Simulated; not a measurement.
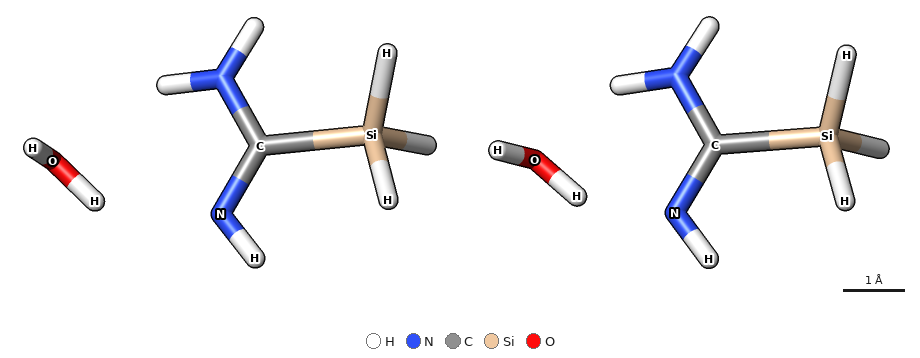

Two geometries of CH₈N₂OSi, drawn at one scale. One is the start of a relaxation, the other its converged end. The picture is a stick view, seen from a free direction.

Theory: UKS PBE-D4/6-31G*. (collinear spin; force threshold 0.03 eV/Å; at most 50 steps)

Q: Which one is relaxed?

A: The right one is the relaxed one. The run was meant to prepare an end point of a later path (reaction) calculation, from a guessed geometry; whether the relaxed structure still is that end point isn't judged here. Over 8 accepted moves (9 points after the start) the energy falls by 0.151 eV. Largest force component: 0.42 eV/Å at the start, 0.017 eV/Å at the end. The line search rejected the trial step at point 7 of the run, counted from 0. The atom that moves furthest after the best rigid fit is an H atom (0.43 Å). Largest moves by element: H 0.43 Å, O 0.36 Å, N 0.10 Å, C 0.08 Å, Si 0.08 Å. Among the contacts that change: H–O 0.980 → 1.008 Å, H–N 1.024 → 1.041 Å, C–N 1.303 → 1.309 Å. Among the angles between lasting bonds that change: C–N–H 118.1° → 115.8°. The run took 32 s on 4 threads of Arm Neoverse N1 (shared host), peak memory 0.19 GiB.

Limits of the set-up: the start holds two separate molecules, 2.3 Å apart at their closest, whose relative position is a soft coordinate.
